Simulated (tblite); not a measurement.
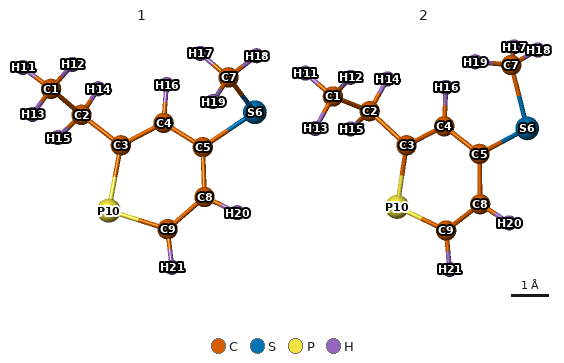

Two geometries of C8H11PS, drawn at one scale. One is the start of a relaxation, the other its converged end. Style: ball-and-stick. Shown at a tilt.

Computed with tblite 0.8.0, GFN2-xTB geometry optimisation, gas phase. 

### Which one is relaxed?

Structure 2 is the relaxed one. Over 153 geometry steps the energy falls by 46.1 kJ/mol. H19 moves most after the best rigid fit: 1.41 Å. Largest moves by element: H 1.41 Å, S 0.98 Å, P 0.52 Å, C 0.50 Å. Near-neighbour distances that change, for instance: C3–P10 1.855 → 1.745 Å, C9–P10 1.840 → 1.736 Å, C5–S6 1.800 → 1.768 Å, C4–C5 1.416 → 1.387 Å. Bond angles that change, for instance: C5–S6–C7 99.2° → 104.6°, C4–C5–S6 118.3° → 123.0°, S6–C7–H18 109.1° → 105.4°. Groups turn about C5–S6 by about 60°. The run took 1.5 s on 1 thread of Arm Neoverse V1, with other jobs on the host.
